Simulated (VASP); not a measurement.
Nb: workfunction calculation (part 1 of 2)

- system: Nb (slab, 4 atoms in the cell)
- method: Kohn-Sham DFT of a periodic cell, LDA, VASP PAW LDA potentials, recommended (VASP 6.6.1)

The run did not end well.

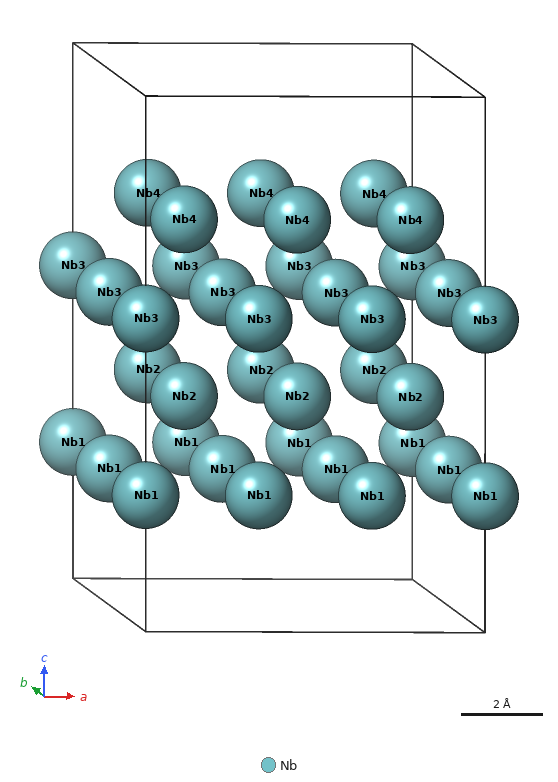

*The structure (spheres-only view of the 3 × 2 repeat of the cell, with the vacuum cut short, seen slightly off an axis; atoms are numbered from 1 in the order of the input).*

**INCAR**
```
  PREC = Accurate
  ENCUT = 520
  EDIFF = 1E-6
  ISMEAR = 1
  SIGMA = 0.1
  LREAL = False
  LASPH = True
  NELM = 100
  ALGO = Normal
  ISIF = 2
  LWAVE = False
  LCHARG = True
  LDIPOL = True
  IDIPOL = 3
  DIPOL = 0.5 0.5 0.500
  GGA = CA
  LELF = True
  LVHAR = True
  LVACPOTAV = True
  KPAR = 2
```

**KPOINTS**
```
Automatic mesh
0
Gamma
  12 12 1
```

**POSCAR**
```
Nb                                      
1.0
    2.8117766700      0.0000000000      0.0000000000
   -0.9372588900      2.6509684200      0.0000000000
    0.0000000000      0.0000000000     28.4608236500
  Nb            
     4
Selective dynamics
Direct
     0.0000000000000000    0.0000000000000000    0.3790020900000002   F   F   F
     0.5000000000000000    0.5000000000000000    0.4564575600862981   T   T   T
     0.0000000000000000    0.0000000000000000    0.5381366746855822   T   T   T
     0.5000000000000000    0.5000000000000000    0.6156407993689755   T   T   T
```

Machine: 2 threads of Intel Xeon (Sapphire Rapids), 192 GiB of memory available, shared host.

Command:
```bash
cat potpaw_LDA.64/Nb_sv/POTCAR > POTCAR
mpirun -np 2 vasp_std > vasp.out
```

**OSZICAR**
```
N       E                     dE             d eps       ncg     rms          rms(c)
DAV:   1     0.631703607417E+03    0.63170E+03   -0.29247E+04  3474   0.152E+03
DAV:   2     0.149998393892E+02   -0.61670E+03   -0.60439E+03  3624   0.677E+02
DAV:   3    -0.411609242062E+02   -0.56161E+02   -0.54977E+02  4437   0.138E+02
DAV:   4    -0.462864100623E+02   -0.51255E+01   -0.50334E+01  4677   0.418E+01
DAV:   5    -0.467166486426E+02   -0.43024E+00   -0.42651E+00  4772   0.118E+01    0.155E+01
DAV:   6    -0.505698549782E+02   -0.38532E+01   -0.72768E+01  4052   0.481E+01    0.131E+01
DAV:   7    -0.455696997164E+02    0.50002E+01   -0.10646E+02  3996   0.390E+01    0.723E+00
DAV:   8    -0.430516193242E+02    0.25181E+01   -0.17146E+01  4368   0.200E+01    0.367E+00
DAV:   9    -0.432474846031E+02   -0.19587E+00   -0.90976E+00  4524   0.137E+01    0.390E+00
DAV:  10    -0.428342489293E+02    0.41324E+00   -0.31922E+00  3949   0.786E+00    0.203E+00
DAV:  11    -0.428384867533E+02   -0.42378E-02   -0.16031E-01  3933   0.321E+00    0.134E+00
DAV:  12    -0.428422332279E+02   -0.37465E-02   -0.16457E-01  4100   0.365E+00    0.609E-01
DAV:  13    -0.428278138420E+02    0.14419E-01   -0.11217E-01  3956   0.307E+00    0.240E-01
DAV:  14    -0.428268122485E+02    0.10016E-02   -0.12226E-02  4196   0.107E+00    0.172E-01
DAV:  15    -0.428264797300E+02    0.33252E-03   -0.24711E-03  4796   0.342E-01    0.111E-01
DAV:  16    -0.428264594250E+02    0.20305E-04   -0.80569E-04  4548   0.161E-01    0.667E-02
DAV:  17    -0.428266116262E+02   -0.15220E-03   -0.25699E-04  4140   0.994E-02    0.311E-02
DAV:  18    -0.428268204687E+02   -0.20884E-03   -0.16443E-04  4292   0.825E-02    0.103E-02
DAV:  19    -0.428269860307E+02   -0.16556E-03   -0.54536E-05  3502   0.380E-02    0.140E-02
DAV:  20    -0.428271141400E+02   -0.12811E-03   -0.25260E-05  2925   0.287E-02    0.984E-03
DAV:  21    -0.428272053904E+02   -0.91250E-04   -0.11189E-05  2584   0.190E-02    0.345E-03
DAV:  22    -0.428272341808E+02   -0.28790E-04   -0.25493E-06  2448   0.114E-02    0.314E-03
DAV:  23    -0.428272498366E+02   -0.15656E-04   -0.62844E-07  2227   0.909E-03    0.183E-03
DAV:  24    -0.428272837871E+02   -0.33950E-04   -0.20842E-06  2387   0.719E-03    0.200E-03
DAV:  25    -0.428272940699E+02   -0.10283E-04   -0.62627E-07  2269   0.699E-03    0.117E-03
DAV:  26    -0.428272993094E+02   -0.52394E-05   -0.24802E-07  2184   0.357E-03    0.575E-04
DAV:  27    -0.428273000781E+02   -0.76870E-06   -0.75579E-08  2131   0.271E-03
   1 F= -.42827300E+02 E0= -.42826759E+02  d E =-.162465E-02
```

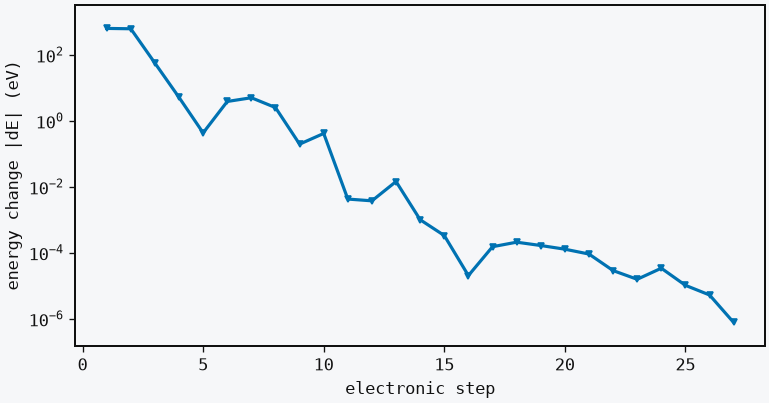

*Convergence of the self-consistent field: energy change |dE| against the electronic step.*

It takes 27 electronic steps. The density is held fixed in the first few steps, and dE rises again when its update begins.

**Parts of OUTCAR**
```
PREC = Accurate
   ENCUT = 520
   EDIFF = 1E-6
   ISMEAR = 1
   LREAL = False
   LASPH = True
   NELM = 100
   ISIF = 2
   GGA = CA

 ion  position               nearest neighbor table
   1  0.000  0.000  0.379-   2 2.74   2 2.74
   2  0.500  0.500  0.456-   1 2.74   1 2.74   3 2.84   3 2.84
   3  0.000  0.000  0.538-   4 2.74   4 2.74   2 2.84   2 2.84
   4  0.500  0.500  0.616-   3 2.74   3 2.74

  LATTYP: Found a base centered orthorhombic cell.
 ALAT       =     3.2467599960
 B/A-ratio  =     1.4142135708
 C/A-ratio  =     8.7659154620

  Lattice vectors:

 A1 = (   2.8117766700,   0.0000000000,   0.0000000000)
 A2 = (  -0.9372588900,   2.6509684200,   0.0000000000)
 A3 = (   0.0000000000,   0.0000000000,  28.4608236500)

Analysis of symmetry for initial positions (statically):
=====================================================================
 Subroutine PRICEL returns:
 Original cell was already a primitive cell.

 Routine SETGRP: Setting up the symmetry group for a
 base centered orthorhombic supercell.

 Subroutine GETGRP returns: Found  4 space group operations
 (whereof  4 operations were pure point group operations)
 out of a pool of  8 trial point group operations.

The static configuration has the point symmetry C_2v.

Analysis of symmetry for dynamics (positions and initial velocities):
=====================================================================
 Subroutine PRICEL returns:
 Original cell was already a primitive cell.

 Routine SETGRP: Setting up the symmetry group for a
 base centered orthorhombic supercell.

 Subroutine GETGRP returns: Found  4 space group operations
 (whereof  4 operations were pure point group operations)
 out of a pool of  8 trial point group operations.

The dynamic configuration has the point symmetry C_2v.

Analysis of constrained symmetry for selective dynamics:
=====================================================================
 Subroutine PRICEL returns:
 Original cell was already a primitive cell.

 Routine SETGRP: Setting up the symmetry group for a
 base centered orthorhombic supercell.

 Subroutine GETGRP returns: Found  4 space group operations
 (whereof  4 operations were pure point group operations)
 out of a pool of  8 trial point group operations.

The constrained configuration has the point symmetry C_2v.

 Subroutine INISYM returns: Found  4 space group operations
 (whereof  4 operations are pure point group operations),
 and found     1 'primitive' translations

----------------------------------------------------------------------------------------

                                     Primitive cell

  volume of cell :     212.1450

  direct lattice vectors                    reciprocal lattice vectors
     2.811776670  0.000000000  0.000000000     0.355647022  0.125740213  0.000000000
    -0.937258890  2.650968420  0.000000000     0.000000000  0.377220638  0.000000000
     0.000000000  0.000000000 28.460823650     0.000000000  0.000000000  0.035136018

  length of vectors
     2.811776670  2.811776625 28.460823650     0.377220632  0.377220638  0.035136018

  position of ions in fractional coordinates (direct lattice)
     0.000000000  0.000000000  0.379002090
     0.500000000  0.500000000  0.456457560
     0.000000000  0.000000000  0.538136675
     0.500000000  0.500000000  0.615640799

  ion indices of the primitive-cell ions
   primitive index   ion index
                 1           1
                 2           2
                 3           3
                 4           4

----------------------------------------------------------------------------------------

 KPOINTS: Automatic mesh

Automatic generation of k-mesh.
 Grid dimensions read from file:
 generate k-points for:   12   12    1

 Generating k-lattice:

  Cartesian coordinates                     Fractional coordinates (reciprocal lattice)
     0.029637252  0.010478351  0.000000000     0.083333333 -0.000000000  0.000000000
     0.000000000  0.031435053  0.000000000     0.000000000  0.083333333  0.000000000
     0.000000000  0.000000000  0.035136018     0.000000000  0.000000000  1.000000000

  Length of vectors
     0.031435053  0.031435053  0.035136018

  Shift w.r.t. Gamma in fractional coordinates (k-lattice)
     0.000000000  0.000000000  0.000000000

 Subroutine IBZKPT returns following result:
 ===========================================

 Found     43 irreducible k-points:

 Following reciprocal coordinates:
            Coordinates               Weight
  0.000000  0.000000  0.000000      1.000000
  0.083333  0.000000  0.000000      4.000000
  0.166667  0.000000  0.000000      4.000000
  0.250000  0.000000  0.000000      4.000000
  0.333333  0.000000  0.000000      4.000000
  0.416667 -0.000000  0.000000      4.000000
  0.500000  0.000000  0.000000      2.000000
  0.083333  0.083333  0.000000      2.000000
  0.166667  0.083333  0.000000      4.000000
  0.250000  0.083333  0.000000      4.000000
  0.333333  0.083333  0.000000      4.000000
  0.416667  0.083333  0.000000      4.000000
  0.500000  0.083333  0.000000      4.000000
 -0.416667  0.083333  0.000000      4.000000
 -0.333333  0.083333  0.000000      4.000000
 -0.250000  0.083333  0.000000      4.000000
 -0.166667  0.083333  0.000000      4.000000
 -0.083333  0.083333  0.000000      2.000000
  0.166667  0.166667  0.000000      2.000000
  0.250000  0.166667  0.000000      4.000000
  0.333333  0.166667  0.000000      4.000000
  0.416667  0.166667  0.000000      4.000000
  0.500000  0.166667  0.000000      4.000000
 -0.416667  0.166667  0.000000      4.000000
 [... further k-points ...]
```

Time and hardware: the VASP run behind this lasted 3.9 min of wall time on 2 MPI ranks of Intel Xeon Platinum 8488C (Sapphire Rapids). The machine was shared, so the time is rough.
